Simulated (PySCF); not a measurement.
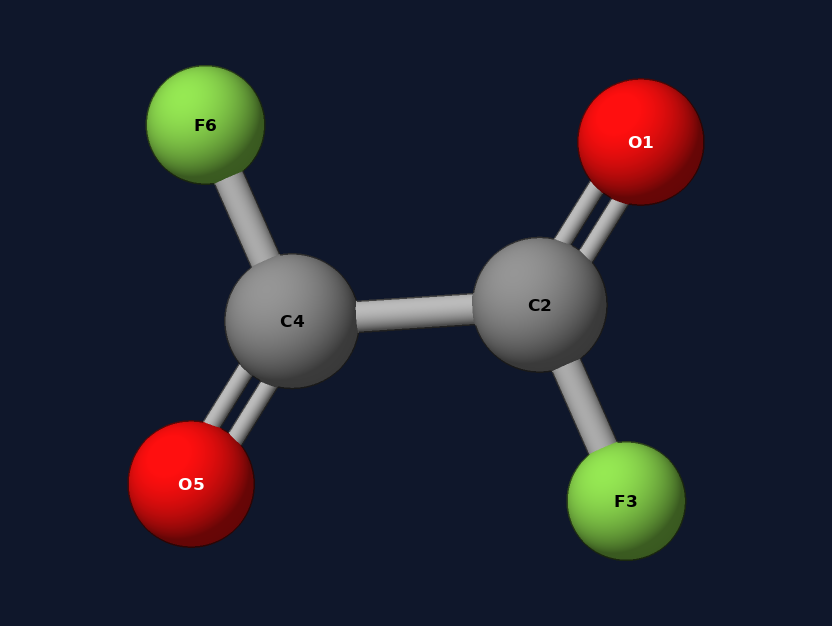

The questions are on IAO charges. The geometry was computed by an optimisation with PBE0-D3(BJ)/def2-SVP. No frequency run is at hand to confirm it as a minimum. Level of theory: PBE0/pcSseg-1 in benzene (IEF-PCM) (PySCF 2.14.0).

Give the IAO charges atom by atom.

```csv
atom,value (e)
O1,−0.34
C2,0.57
F3,−0.23
C4,0.57
O5,−0.34
F6,−0.23
```

The PBE0/pcSseg-1 NMR shielding run behind this (6 atoms in its input) took 5 s (wall time) on one thread (processor not recorded).
